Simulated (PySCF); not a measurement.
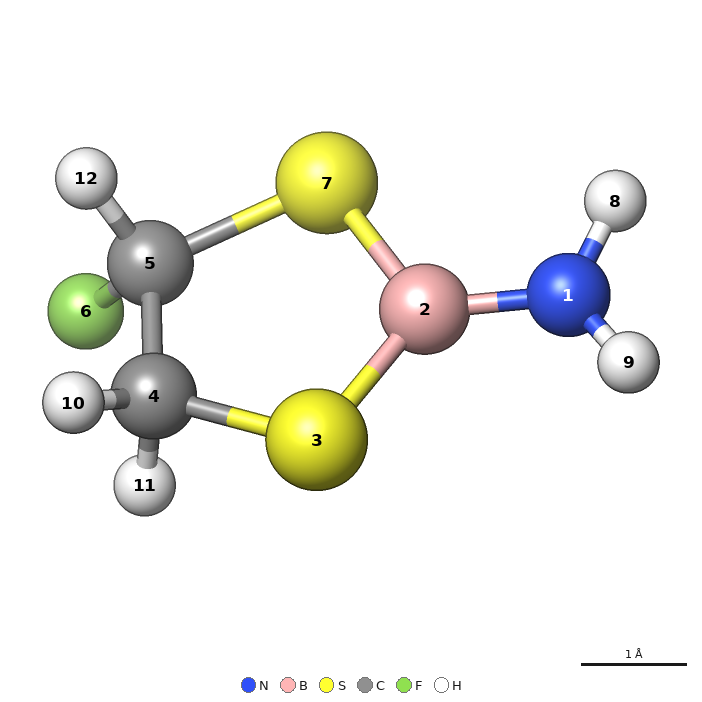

The view is orthographic, and the bar gives the scale. Geometry: a frame of a GFN2-xTB molecular-dynamics simulation, not a minimum.

Reconstruct the coordinates (Å) as seen: x to the right, y up, z towards the viewer, origin at the mean of the atomic positions.

```xyz
12
C2H5BFNS2
N    2.59   0.23   0.37
B    1.22   0.09   0.27
S    0.18  -1.16   0.98
C   -1.38  -0.74   0.24
C   -1.41   0.53  -0.65
F   -2.03   0.07  -1.75
S    0.28   1.30  -0.73
H    3.04   1.13   0.05
H    3.17  -0.42   0.86
H   -2.15  -0.80   0.98
H   -1.47  -1.59  -0.46
H   -2.03   1.35  -0.17
```

The PBE0/pcSseg-1 NMR shielding run behind this (12 atoms in its input) needed 43 s (wall time) on one thread (processor not recorded).
